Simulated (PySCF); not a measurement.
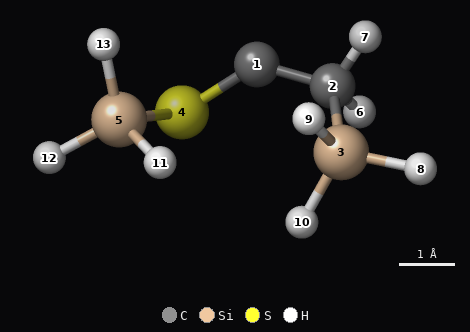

Fig. 1: The structure as given in the input (ball-and-stick view, seen at a tilt; atoms are numbered from 1 in the order of the input). Bond lengths as drawn: C–C 1.47 Å, C–H 1.10 to 1.11 Å, C–S 1.70 Å, C–Si 1.91 Å, H–Si 1.49 to 1.50 Å and S–Si 2.17 Å.

**EPR calculation, with input and output: C$_{2}$H$_{8}$SSi$_{2}$**

C$_{2}$H$_{8}$SSi$_{2}$, multiplicity 3, computed with UKS BHandHLYP, IGLO-III on C S Si, pcH-1 on H, non-relativistic, mean-field spin-orbit, GIAO (PySCF 2.14.0).

The input:
```
{"job": {"kind": "epr", "xc": "BHandHLYP"}, "charge": 0, "multiplicity": 3}
C     -0.289638     1.107698    -0.913932
C     -1.565520     0.691193    -0.320441
Si    -1.435130    -0.802531     0.856886
S      1.156597     1.714321    -0.251169
Si     2.426784    -0.045453    -0.351242
H     -2.034093     1.522732     0.245601
H     -2.279217     0.424242    -1.119832
H     -2.794706    -1.156955     1.369886
H     -0.867654    -1.974952     0.125561
H     -0.547476    -0.467998     2.009955
H      1.882634    -1.134594     0.509987
H      3.763751     0.393948     0.144926
H      2.523875    -0.518141    -1.761139
```

The first line tells a small driver script what to run in PySCF; the rest is the geometry in Å.

Hardware: 1 CPU thread, shared host.

Launch command:
```bash
OMP_NUM_THREADS=1 python <driver script> task.json out
```

What the program printed:
```
UKS, coarse grid
  cycle   1  E = -1058.04955350  |g| = 2.20e-01
  cycle   2  E = -1058.08162096  |g| = 1.03e-01
  cycle   3  E = -1058.08765527  |g| = 4.28e-02
  cycle   4  E = -1058.08926257  |g| = 1.30e-02
  cycle   5  E = -1058.08953060  |g| = 5.37e-03
  cycle   6  E = -1058.08958056  |g| = 2.22e-03
  cycle   7  E = -1058.08958773  |g| = 1.01e-03
  cycle   8  E = -1058.08958917  |g| = 3.86e-04
UKS, final grid
  cycle   1  E = -1058.08958409  |g| = 3.75e-04
  cycle   2  E = -1058.08958410  |g| = 4.08e-04
  cycle   3  E = -1058.08958420  |g| = 5.89e-05
  cycle   4  E = -1058.08958421  |g| = 3.24e-05
  cycle   5  E = -1058.08958421  |g| = 5.44e-06
E = -1058.08958421 Eh   <S^2> = 2.0158 (exact 2.0000)
g shifts (ppm)      1          2          3
  rmc          -163       -163       -163
  gc             28         31        -20
  oz_so        -439        190       1966
  total        -574         58       1783
hyperfine (MHz)  atom isotope    a_iso     a_fc   dipolar eigenvalues
    0   13C     274.67     274.70    -69.02     21.56     47.47
    1   13C       3.70       3.69     -4.05     -3.17      7.22
    2  29Si     -56.55     -56.63     -9.46      4.41      5.05
    3   33S      15.70      15.83    -13.16     -5.92     19.08
    4  29Si     -55.03     -55.12     -8.86      3.97      4.89
    5    1H      73.18      73.17     -4.59     -3.07      7.67
    6    1H      31.46      31.47     -5.26     -5.01     10.27
    7    1H      10.36      10.36     -1.36     -0.85      2.22
    8    1H      -1.93      -1.93     -2.09     -1.46      3.55
    9    1H      -1.16      -1.16     -1.88     -1.22      3.09
   10    1H       1.38       1.38     -2.00     -1.28      3.28
   11    1H      12.64      12.64     -1.48     -0.99      2.46
   12    1H       1.62       1.62     -2.25     -1.48      3.74
zero-field splitting (cm-1)  D = 0.6566  E = 0.0641  (spin-spin 0.5394, spin-orbit 0.1635)
```

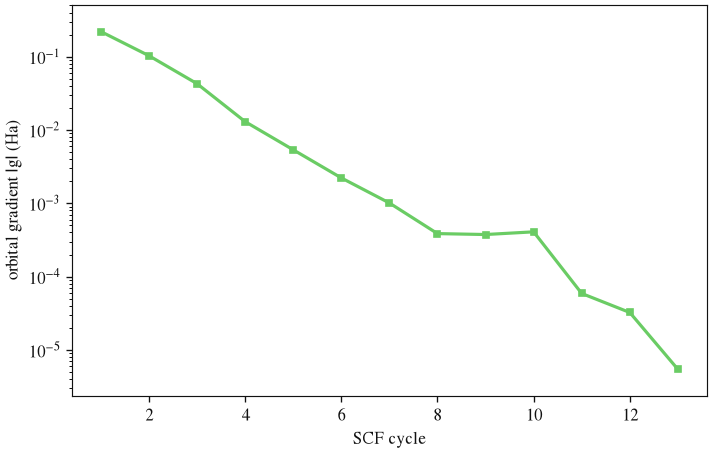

Fig. 2: Convergence of the self-consistent field: orbital gradient |g| against the SCF cycle. All cycles printed in the log are drawn one after another.

Results in brief:

- outcome: converged
- total energy: −1058.089584 hartree
- ⟨S²⟩: 2.016
- isotropic g: 2.0027
- wall time: 2.2 min
- peak memory: 0.99 GiB

Hardware used: one thread of Arm Neoverse V1. The machine was shared with other jobs.
